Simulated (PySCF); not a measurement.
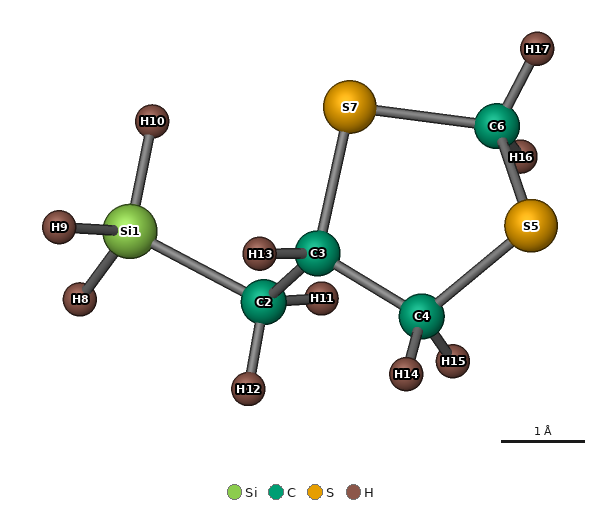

Figure 1. The input geometry (ball-and-stick view, seen at a tilt; atoms are numbered from 1 in the order of the input). Bond lengths as drawn: C–C 1.52 to 1.53 Å, C–H 1.09 Å, C–S 1.81 to 1.84 Å, C–Si 1.91 Å and H–Si 1.46 Å.

# C$_{4}$H$_{10}$S$_{2}$Si: NMR shielding calculation

- system: C$_{4}$H$_{10}$S$_{2}$Si
- method: GIAO B3LYP/pcSseg-1 NMR shielding, non-relativistic, IEF-PCM water (PySCF 2.14.0)

The geometry comes from this level: GFN2-xTB, coordinate held. Figures and captions count atoms from 1; the log counts them from 0 in places.

Input file
```
{"job": {"kind": "nmr", "xc": "B3LYP", "basis": "pcSseg-1", "solvent": "water", "every": 2, "pop": false}, "charge": 0, "multiplicity": 1}
Si    -2.286087     1.137432     0.669124
C     -1.144517     0.090350    -0.446756
C     -0.009997    -0.584137     0.305683
C      0.835674    -1.459746    -0.625961
S      2.612182    -1.341845    -0.256228
C      2.479917     0.433022     0.045882
S      1.062880     0.653339     1.152275
H     -3.438089     1.512065    -0.151953
H     -2.712880     0.306131     1.794717
H     -1.581521     2.326774     1.135693
H     -0.724690     0.717970    -1.236264
H     -1.730338    -0.687168    -0.943951
H     -0.412212    -1.188127     1.123198
H      0.560524    -2.509497    -0.545648
H      0.704395    -1.135294    -1.661105
H      2.317984     0.963507    -0.892014
H      3.376132     0.787894     0.545314
```

The first line tells a small driver script what to run in PySCF; the rest is the geometry in Å.

Machine: 1 CPU thread, shared host.

Command:
```bash
OMP_NUM_THREADS=1 python <driver script> task.json out
```

What the program printed
```
coarse grid: 15416 points
cycle   1  E = -1244.2272614689  dE =  6.042e-01  |g| = 3.357e-01  |ddm| = 3.829e+00
cycle   2  E = -1244.2238234459  dE =  3.438e-03  |g| = 3.616e-01  |ddm| = 7.172e-01
cycle   3  E = -1244.2572953308  dE = -3.347e-02  |g| = 5.745e-02  |ddm| = 3.757e-01
cycle   4  E = -1244.2580634912  dE = -7.682e-04  |g| = 2.428e-02  |ddm| = 9.303e-02
cycle   5  E = -1244.2581926127  dE = -1.291e-04  |g| = 6.764e-03  |ddm| = 2.934e-02
cycle   6  E = -1244.2582032017  dE = -1.059e-05  |g| = 1.826e-03  |ddm| = 6.983e-03
cycle   7  E = -1244.2582039155  dE = -7.137e-07  |g| = 3.878e-04  |ddm| = 2.007e-03
final grid: 133976 points
cycle   8  E = -1244.3080482123  dE = -2.844e-05  |g| = 5.156e-03  |ddm| = 2.363e-02
cycle   9  E = -1244.3080418550  dE =  6.357e-06  |g| = 7.109e-03  |ddm| = 1.139e-02
cycle  10  E = -1244.3080549140  dE = -1.306e-05  |g| = 7.139e-04  |ddm| = 6.926e-03
cycle  11  E = -1244.3080550264  dE = -1.123e-07  |g| = 1.390e-04  |ddm| = 9.393e-04
cycle  12  E = -1244.3080550301  dE = -3.734e-09  |g| = 5.989e-05  |ddm| = 1.579e-04
cycle  13  E = -1244.3080550309  dE = -8.117e-10  |g| = 1.444e-05  |ddm| = 5.793e-05
```

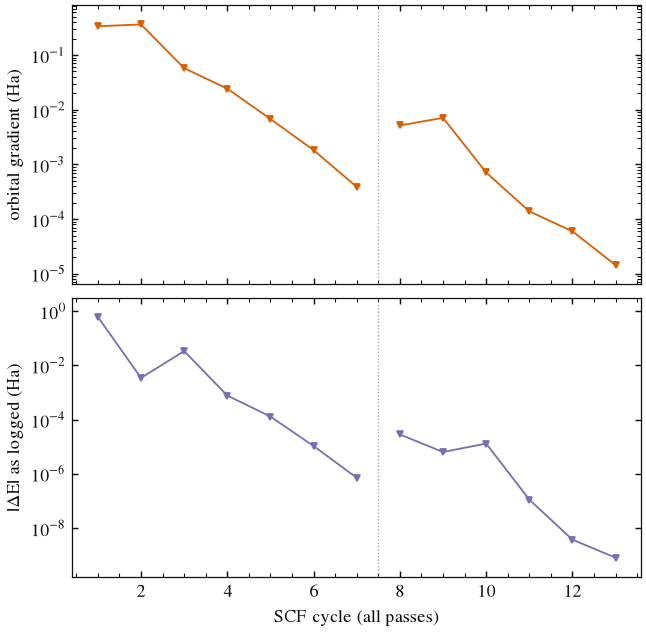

Figure 2. Convergence of the self-consistent field: orbital gradient and size of the energy change against the SCF cycle. The dotted line marks the change from a coarse to the final integration grid. The first 7 cycles use a coarse grid, the final grid takes over at cycle 8, and the field converges after 13 cycles in all.

```
converged SCF energy = -1244.3080550309

GIAO shielding tensors (ppm)
atom      isotropic    diamagn.    paramagn.     s11        s22        s33       span
  0 Si     405.957     878.902    -472.945    375.547    390.863    451.460     75.913
  1 C      157.603     250.170     -92.567    146.046    148.435    178.330     32.284
  2 C      120.874     249.412    -128.538     67.793    144.266    150.563     82.770
  3 C      128.554     246.688    -118.134     81.923    141.201    162.538     80.615
  4 S      372.429    1055.263    -682.833    129.468    370.189    617.631    488.163
  5 C      133.670     252.342    -118.672     91.382    146.513    163.116     71.734
  6 S      362.801    1058.133    -695.332    149.662    357.275    581.464    431.802
  7 H       28.046      28.424      -0.378     24.471     25.511     34.157      9.687
  8 H       28.201      29.219      -1.018     24.866     26.422     33.314      8.447
  9 H       27.902      29.149      -1.247     23.700     28.149     31.856      8.157
 10 H       30.778      31.710      -0.932     26.515     31.079     34.741      8.226
 11 H       30.437      30.904      -0.467     24.541     29.456     37.315     12.774
 12 H       27.764      32.337      -4.573     24.929     25.331     33.032      8.104
 13 H       28.054      28.988      -0.934     22.853     26.618     34.691     11.839
 14 H       28.798      30.397      -1.599     21.738     29.659     34.998     13.260
 15 H       27.536      30.654      -3.118     20.532     26.486     35.589     15.057
 16 H       28.044      29.183      -1.138     22.260     25.484     36.389     14.129
```

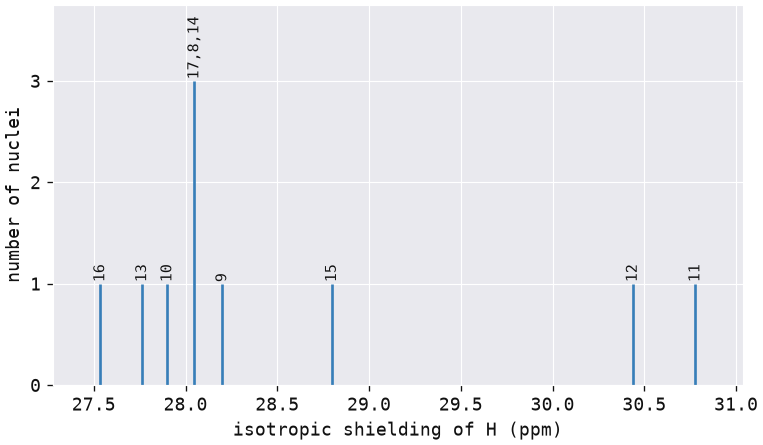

Figure 3. Isotropic shieldings of the hydrogen nuclei in this fixed geometry, labelled by atom number; shielding grows to the right, so chemical shift grows to the left. The least shielded is H16 (27.5 ppm), the most shielded H11 (30.8 ppm).

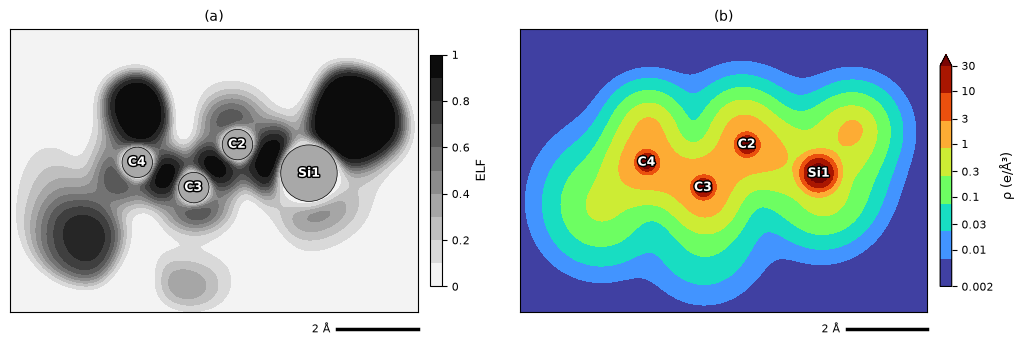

Figure 4. (a) electron localisation function; (b) total electron density on the plane of atoms C2, C3 and C4. Grey discs, where drawn, cover atomic cores. Atoms in the plane: Si and C.

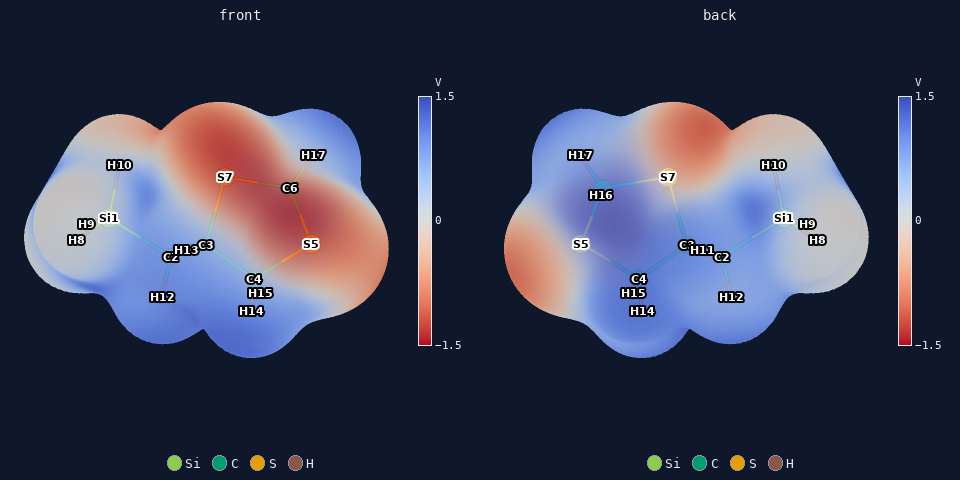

Figure 5. The molecular electrostatic potential painted on the density surface at 0.002 e/bohr³, seen at a tilt and from behind; the colour scale runs from red (negative) to blue (positive). Its dipole moment is 2.51 D.

Results in brief

| quantity | value |
| --- | --- |
| outcome | converged |
| total energy | −1244.308055 hartree |
| HOMO | −6.16 eV |
| LUMO | −0.17 eV |
| dipole moment | 2.51 D |
| isotropic shielding, Si | 406.0 ppm |
| isotropic shielding, C | 120.9 to 157.6 ppm |
| isotropic shielding, S | 362.8 to 372.4 ppm |
| isotropic shielding, H | 27.5 to 30.8 ppm |
| wall time | 36 s |
| peak memory | 0.95 GiB |

Hardware: one thread of Arm Neoverse V1. The machine was shared with other jobs.
